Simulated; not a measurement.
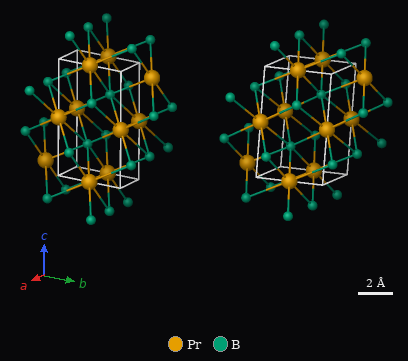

Two geometries of crystalline PrB (a generated structure, set up in P-1) (coarse preliminary run), drawn at one scale. One is the start of a relaxation, the other its converged end. The picture is a ball-and-stick view of the cell of the calculation, seen slightly off an axis.

Theory: DFT PBE, scalar-relativistic, plane waves, PAW; 4f electrons in the core of a trivalent norm-conserving potential. (plane-wave cutoff 660 eV; k-point mesh 6 × 6 × 4; occupations gaussian; smearing width 0.1 eV; no spin polarisation; cell and atoms relaxed; force threshold 0.04 eV/Å; at most 70 steps)

> Which of the two is the end point?

The left one is the relaxed one. The largest moves relative to the cell, 0.16 Å, are those of B atoms. Pr stays in place. Cell: a 3.982 → 3.746 Å (−5.9 %), b 4.008 → 3.769 Å (−5.9 %), c 6.591 → 6.904 Å (+4.8 %), α 91.9° → 101.1°, β 102.3° → 98.9°, γ 118.8° → 110.5°. Volume −2.2 %. Near-neighbour distances that change, for instance: B–Pr 2.739 → 2.930 Å, B–Pr 2.732 → 2.679 Å, B–Pr 3.011 → 2.967 Å, B–Pr 3.044 → 3.073 Å. Among the angles between lasting bonds that change: Pr–B–Pr 92.8° → 104.5°, Pr–B–Pr 93.5° → 83.5°, B–Pr–B 93.5° → 83.5°. The space group stays P-1 (No. 2). Over 7 accepted moves (8 points after the start) the energy falls by 17.0 meV per atom. The largest force component goes from 0.049 to 0.023 eV/Å. Pressure: −0.02 GPa at the start and −0.15 GPa at the end. The SCF was repeated once at an unchanged geometry on a basis and grid sized afresh for the cell, which shifted the energy by 0.1 meV per atom at most.

Cost: the PBE cell relaxation behind this (4 atoms in its input) took 3.8 min of wall time on one thread of Intel Xeon at 2.5 GHz (Skylake/Cascade Lake), with a peak memory of 0.53 GiB. Launch command: `dft run input.yaml --threads 1 --pin off --max-ram 2560MiB --backend cpu --events-out ev --progress --plain --runs-dir out`. The host was shared with other jobs. The program was a development build.
